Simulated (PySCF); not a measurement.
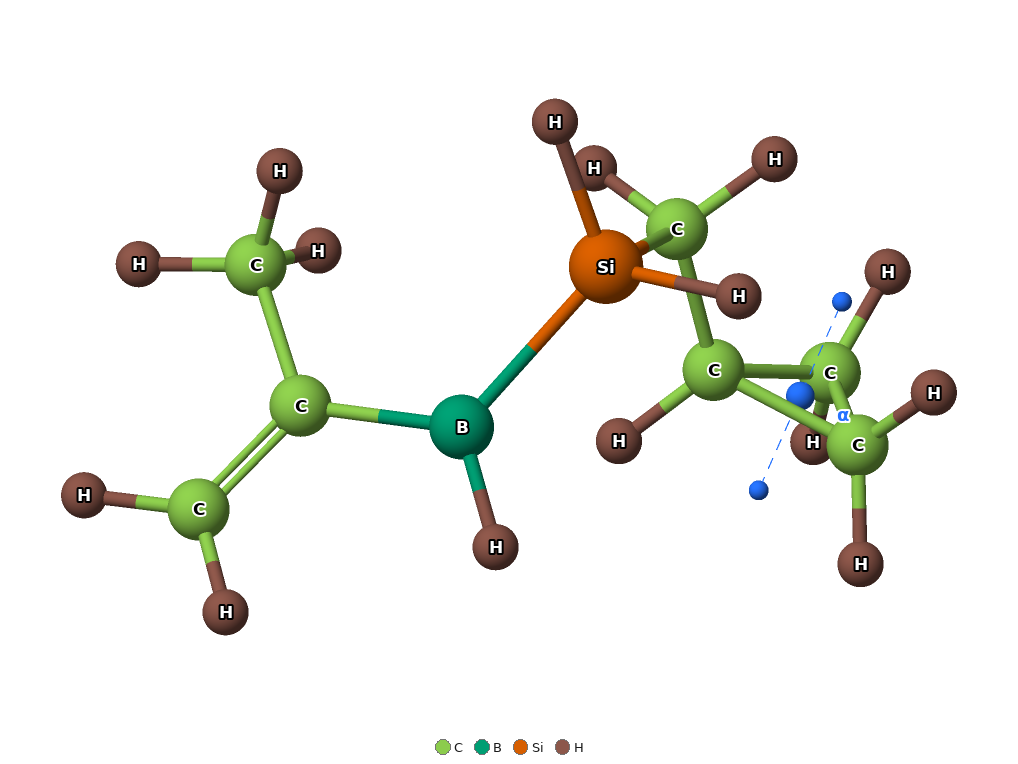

The small points mark where nucleus-independent chemical shifts (NICS) were computed: at the centre of each lettered ring and 1 Å above and below it. The geometry was computed by an optimisation with GFN2-xTB. No frequency run is at hand to confirm it as a minimum. Method: GIAO PBE0/pcSseg-1 NMR shielding, non-relativistic, gas phase (PySCF 2.14.0).

Give NICS(0), NICS(1) and the out-of-plane component NICS(1)zz for each ring (means of the two sides).

```csv
ring,members,NICS(0),NICS(1),NICS(1)zz
α,C3,−43.9,−8.7,−22.0
```

Values in ppm.

The geometry is semi-empirical. Around B, Si such bond lengths and angles can be off by a tenth of an ångström or more and by several degrees, and values that hang on the shape move with them.

Run time: the PBE0/pcSseg-1 NMR shielding run behind this (24 atoms in its input) took 1.9 min on one thread of Arm Neoverse N1, with a peak memory of 1.1 GiB. The host was shared with other jobs.
